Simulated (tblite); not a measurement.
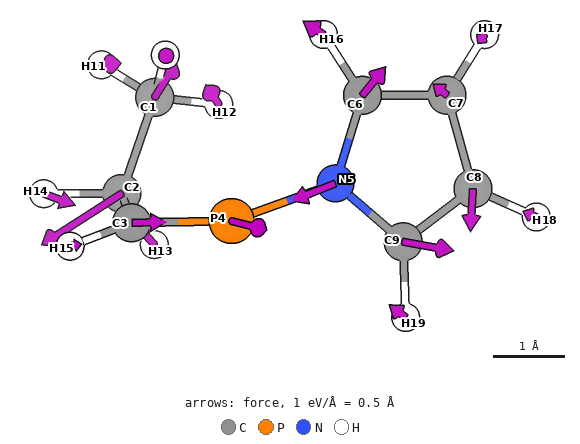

Starting geometry of C7H10NP with the computed forces as purple arrows. A ball-and-stick model, seen from a free direction.

Computed with tblite, GFN2-xTB geometry optimisation, gas phase. 

> What follows when this structure is relaxed?

It isn't relaxed: the largest force vector, on a C atom, is 3.34 eV/Å. The final displacements have little in common with the starting forces (cosine between the two patterns 0.08). Over 197 geometry steps the energy falls by 20.4 kcal/mol. An H atom moves most after the best rigid fit: 2.73 Å. By element the largest moves are H 2.73 Å, C 1.19 Å, P 0.83 Å, N 0.35 Å. Among the contacts that change: N–P 1.798 → 1.727 Å, C–H 1.148 → 1.092 Å, C–C 1.490 → 1.528 Å, C–C 1.458 → 1.491 Å. Among the angles between lasting bonds that change: C–P–N 117.7° → 103.4°, C–C–H 123.0° → 130.4°, N–C–H 128.1° → 120.7°. Among other motions, torsion angles change about C–C by about 85°, N–P by about 50°, C–C by about 40°. The run took 1.2 s on 1 thread of Intel(R) Xeon(R) 6975P-C, with other jobs on the host.
